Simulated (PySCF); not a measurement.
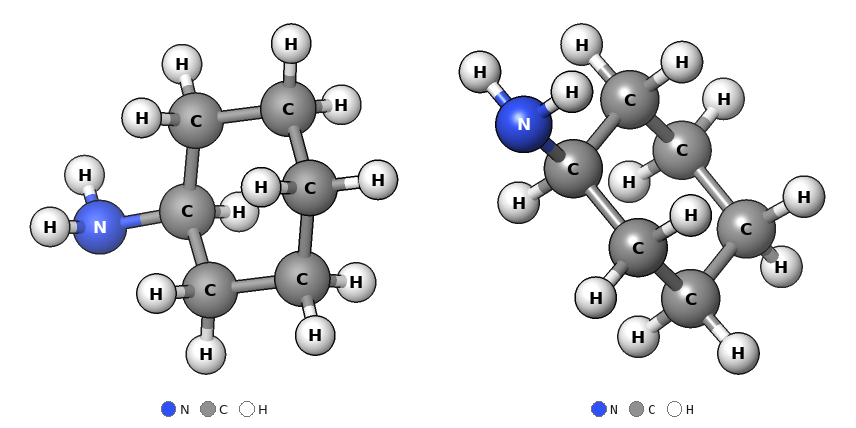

Source: calculation with PySCF.

Two views of one molecule.

Question: Give the formula.

Answer: C6H13N, 20 atoms: 6 carbon, 13 hydrogen and 1 nitrogen.

Question: Count the bonded pairs by element.

Answer: 11 C–H, 6 C–C, 2 N–H, 1 C–N.

Question: Which point group does it belong to?

Answer: C1.

Time and hardware: the PBE0-D3(BJ)/def2-SVP geometry optimisation behind this (20 atoms in its input) took 46 s of wall time on one thread (processor not recorded).
